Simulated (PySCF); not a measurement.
## Geometry relaxation, with input and output: C2H7GaO

C2H7GaO, SMILES C[O][GaH][CH3], computed with PBE0-D3(BJ)/ma-def2-SVP geometry optimisation, gas phase (PySCF 2.14.0).

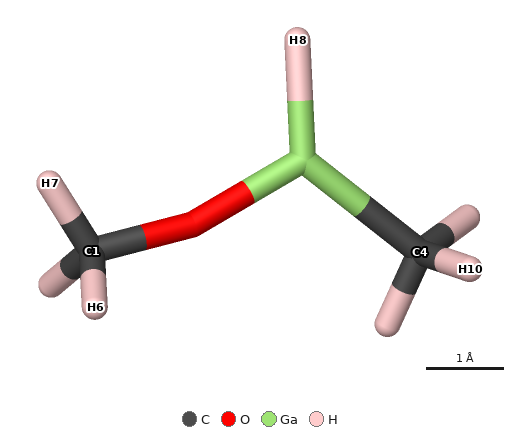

**Figure 1.** The structure as given in the input (stick view, seen at a tilt; atoms are numbered from 1 in the order of the input). Sticks mark near contacts. Bond lengths as drawn: C–Ga 2.02 Å, C–H 1.09 Å, C–O 1.41 Å, Ga–H 1.57 Å and Ga–O 1.72 Å.

### Input
```
{"job": {"xc": "PBE0", "basis": "ma-def2-SVP", "d3": "d3bj", "grid": 1, "kind": "geom"}, "charge": 0, "multiplicity": 1}
C     -2.210096    -0.483491     0.280071
O     -0.877776    -0.047797     0.122669
Ga     0.535349     0.842178    -0.275812
C      2.254841    -0.040935     0.325535
H     -2.364138    -1.400374    -0.294926
H     -2.401323    -0.692151     1.335884
H     -2.917196     0.274046    -0.065337
H      0.291654     2.194054    -1.033507
H      2.063742    -1.110329     0.432242
H      2.570735     0.353575     1.292507
H      3.065058     0.116565    -0.386324
```

The first line tells a small driver script what to run in PySCF; the rest is the geometry in Å.

Command:
```bash
OMP_NUM_THREADS=1 python <driver script> task.json out
```

### What the program printed
```
step   0  E = -2079.71429274  max force = 0.037344
step   1  E = -2079.72072345  max force = 0.013213
step   2  E = -2079.72202848  max force = 0.007018
step   3  E = -2079.72441328  max force = 0.015146
step   4  E = -2079.72529479  max force = 0.010507
step   5  E = -2079.72584517  max force = 0.003847
step   6  E = -2079.72591361  max force = 0.000563
step   7  E = -2079.72591836  max force = 0.000325
optimisation converged
```

### Trajectory as extended XYZ (Å, eV, eV/Å), 8 frames, from step=0 to step=7
```
11
Properties=species:S:1:pos:R:3:forces:R:3 step=0 energy=-56591.90843
C    -2.2101   -0.4835    0.2801    1.4406   0.6048  -0.2427
O    -0.8778   -0.0478    0.1227   -1.9203  -1.3647   0.6362
Ga    0.5353    0.8422   -0.2758    1.7608   0.4871  -0.1218
C     2.2548   -0.0409    0.3255   -1.0154   0.4151  -0.3937
H    -2.3641   -1.4004   -0.2949   -0.1137  -0.2868  -0.1474
H    -2.4013   -0.6922    1.3359   -0.1254  -0.0913   0.3041
H    -2.9172    0.2741   -0.0653   -0.3421   0.2517  -0.1228
H     0.2917    2.1940   -1.0335    0.0671   0.0332  -0.0164
H     2.0637   -1.1103    0.4322   -0.0309  -0.2789   0.0418
H     2.5707    0.3536    1.2925    0.0522   0.1563   0.3147
H     3.0651    0.1166   -0.3863    0.2272   0.0736  -0.2519
11
Properties=species:S:1:pos:R:3:forces:R:3 step=1 energy=-56592.08342
C    -2.2187   -0.4542    0.2660    0.1117  -0.0586   0.0215
O    -0.8613   -0.2176    0.2206    0.6794  -0.0395   0.0742
Ga    0.5606    0.7755   -0.2371   -0.2786  -0.0416   0.0168
C     2.2678   -0.0265    0.3136   -0.1991  -0.0086  -0.0659
H    -2.4570   -1.3611   -0.3202   -0.1171   0.0553  -0.0551
H    -2.5191   -0.6632    1.3097   -0.1177   0.0763  -0.0222
H    -2.8330    0.3816   -0.1151   -0.0409   0.0562  -0.0336
H     0.2830    2.1271   -0.9959   -0.0290  -0.0742   0.0434
H     2.1343   -1.1113    0.4344    0.0220  -0.0009   0.0182
H     2.5915    0.3903    1.2805   -0.0116   0.0161  -0.0021
H     3.0627    0.1643   -0.4230   -0.0191   0.0194   0.0048
11
Properties=species:S:1:pos:R:3:forces:R:3 step=2 energy=-56592.11893
C    -2.1951   -0.4530    0.2681    0.0232   0.1428  -0.1004
O    -0.8273   -0.2572    0.2456    0.1588  -0.3609   0.2161
Ga    0.5539    0.7594   -0.2296   -0.1501   0.1246  -0.0746
C     2.2558   -0.0258    0.3092   -0.0005  -0.0228  -0.0274
H    -2.4680   -1.3427   -0.3298   -0.0123   0.0378  -0.0369
H    -2.5383   -0.6473    1.3013   -0.0044   0.0611  -0.0032
H    -2.7679    0.4093   -0.1255   -0.0268   0.0046  -0.0033
H     0.2384    2.0995   -0.9822   -0.0266  -0.0028   0.0057
H     2.1374   -1.1118    0.4352    0.0078   0.0089   0.0081
H     2.5783    0.3993    1.2729    0.0106   0.0069   0.0014
H     3.0436    0.1751   -0.4315    0.0204  -0.0003   0.0145
11
Properties=species:S:1:pos:R:3:forces:R:3 step=3 energy=-56592.18383
C    -2.1669   -0.4240    0.2573   -0.1886   0.2995  -0.2115
O    -0.7835   -0.4319    0.3472   -0.5512  -0.7789   0.3951
Ga    0.5108    0.6386   -0.1696    0.3049   0.5130  -0.2812
C     2.2709   -0.0164    0.2956    0.2196  -0.0083   0.0600
H    -2.5331   -1.2478   -0.3835    0.0793  -0.0293   0.0113
H    -2.6322   -0.5561    1.2507    0.0770  -0.0016   0.0386
H    -2.5697    0.5195   -0.1717    0.0411  -0.0716   0.0497
H     0.0543    1.9395   -0.9011   -0.0307   0.1233  -0.0609
H     2.2494   -1.1056    0.4407    0.0014  -0.0093  -0.0060
H     2.5965    0.4479    1.2406    0.0190  -0.0107   0.0061
H     3.0143    0.2413   -0.4727    0.0283  -0.0261  -0.0013
11
Properties=species:S:1:pos:R:3:forces:R:3 step=4 energy=-56592.20781
C    -2.1404   -0.4011    0.2469   -0.2549   0.1445  -0.1242
O    -0.7701   -0.5682    0.4240   -0.5403  -0.4497   0.2037
Ga    0.4700    0.5621   -0.1323    0.4439   0.3804  -0.2023
C     2.2739   -0.0106    0.2892    0.2052   0.0540   0.0493
H    -2.5587   -1.1752   -0.4231    0.0712  -0.0462   0.0155
H    -2.6791   -0.4807    1.2079    0.0601  -0.0092   0.0464
H    -2.4044    0.5834   -0.1980    0.0223  -0.0862   0.0595
H    -0.0829    1.8383   -0.8498   -0.0173   0.0499  -0.0221
H     2.3154   -1.0982    0.4435   -0.0301  -0.0023  -0.0171
H     2.6010    0.4768    1.2224    0.0120  -0.0099   0.0017
H     2.9862    0.2782   -0.4972    0.0279  -0.0255  -0.0103
11
Properties=species:S:1:pos:R:3:forces:R:3 step=5 energy=-56592.22279
C    -2.1708   -0.4075    0.2450   -0.0519   0.1364  -0.0580
O    -0.7945   -0.5559    0.4115   -0.1824  -0.1978   0.0692
Ga    0.4848    0.5682   -0.1341    0.1087   0.1141  -0.0640
C     2.2983   -0.0053    0.2915    0.0328   0.0155   0.0339
H    -2.5824   -1.1928   -0.4163    0.0663  -0.0272   0.0186
H    -2.6940   -0.4886    1.2149    0.0481  -0.0196   0.0188
H    -2.4510    0.5704   -0.1975    0.0047  -0.0220   0.0071
H    -0.0519    1.8536   -0.8550   -0.0058   0.0168  -0.0049
H     2.3329   -1.0938    0.4417   -0.0101  -0.0025  -0.0057
H     2.6267    0.4772    1.2267   -0.0029  -0.0047  -0.0031
H     3.0126    0.2795   -0.4949   -0.0075  -0.0089  -0.0117
11
Properties=species:S:1:pos:R:3:forces:R:3 step=6 energy=-56592.22465
C    -2.1701   -0.4053    0.2428   -0.0225   0.0290  -0.0096
O    -0.7962   -0.5666    0.4153    0.0205  -0.0013  -0.0117
Ga    0.4837    0.5695   -0.1343   -0.0044  -0.0045   0.0055
C     2.2975   -0.0041    0.2934    0.0135   0.0088   0.0095
H    -2.5767   -1.1942   -0.4163    0.0022  -0.0113   0.0115
H    -2.6914   -0.4832    1.2140    0.0032  -0.0098   0.0000
H    -2.4436    0.5718   -0.2029    0.0003   0.0010  -0.0049
H    -0.0584    1.8548   -0.8541   -0.0032  -0.0079   0.0066
H     2.3285   -1.0930    0.4422   -0.0089   0.0010  -0.0011
H     2.6269    0.4772    1.2286    0.0009  -0.0008  -0.0041
H     3.0105    0.2780   -0.4954   -0.0017  -0.0042  -0.0016
11
Properties=species:S:1:pos:R:3:forces:R:3 step=7 energy=-56592.22478
C    -2.1707   -0.4050    0.2411   -0.0111   0.0094   0.0046
O    -0.7965   -0.5667    0.4136    0.0151   0.0031  -0.0167
Ga    0.4842    0.5697   -0.1332   -0.0053  -0.0056   0.0076
C     2.2984   -0.0031    0.2946    0.0036   0.0029   0.0040
H    -2.5776   -1.1967   -0.4145    0.0028  -0.0046   0.0034
H    -2.6904   -0.4821    1.2132   -0.0020  -0.0003   0.0001
H    -2.4450    0.5711   -0.2066    0.0042  -0.0027  -0.0040
H    -0.0590    1.8543   -0.8524   -0.0040   0.0004   0.0023
H     2.3274   -1.0921    0.4431   -0.0037  -0.0003   0.0014
H     2.6288    0.4778    1.2295    0.0015   0.0007  -0.0019
H     3.0110    0.2776   -0.4950   -0.0013  -0.0030  -0.0008
```

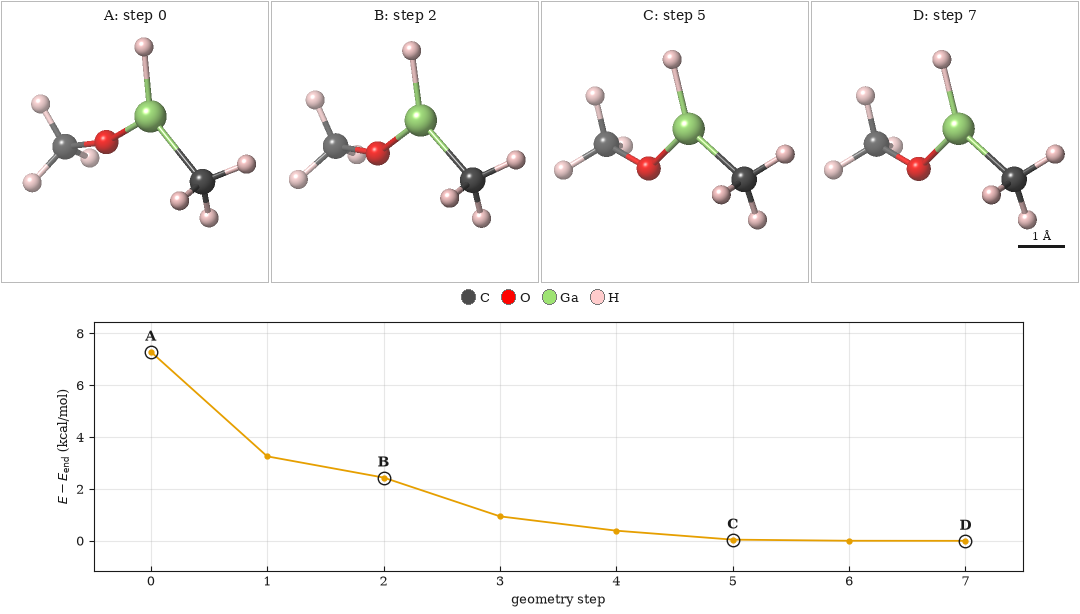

**Figure 2.** Frames of the relaxation (ball-and-stick view, seen at a tilt) above the curves, on which the letters mark them (steps are counted from 0).

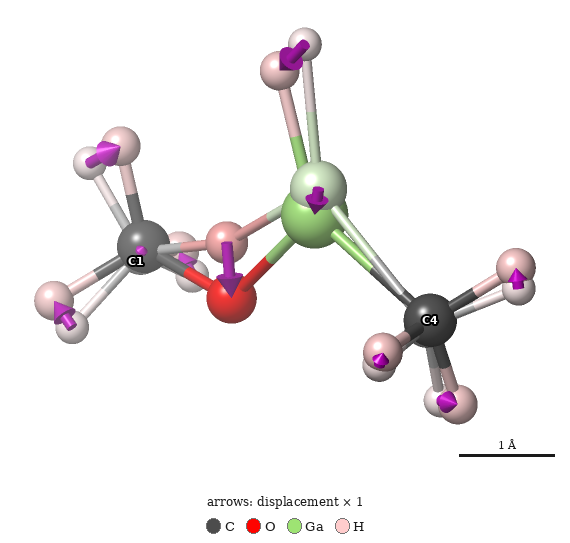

**Figure 3.** Start (faint) and end (solid) with the displacements as pink arrows, at true length (ball-and-stick view, seen at a tilt). The two geometries are laid on each other by the best rigid fit. Over 7 geometry steps the energy falls by 7.30 kcal/mol. The largest force component goes from 1.9 to 0.017 eV/Å. O2 moves most after the best rigid fit: 0.61 Å. Largest moves by element: O 0.61 Å, H 0.56 Å, Ga 0.31 Å, C 0.08 Å. Distances before and after: O2–Ga3 1.717 → 1.797 Å, Ga3–C4 2.024 → 1.950 Å, C1–O2 1.411 → 1.394 Å, C1–H5 1.093 → 1.106 Å. Among the angles that change: C1–O2–Ga3 164.5° → 126.2°, Ga3–C4–H9 107.9° → 110.2°, O2–C1–H7 111.2° → 113.3°. (Atoms are counted from 1 in the order of the input.)

### Key numbers

- outcome: converged
- total energy: −2079.725918 hartree
- dipole moment: 1.20 D
- point group: C1
- hardware: 1 CPU thread, shared host
- wall time: 39 s
- peak memory: 0.49 GiB

Hardware used: one thread of Arm Neoverse V2. The machine was shared with other jobs.
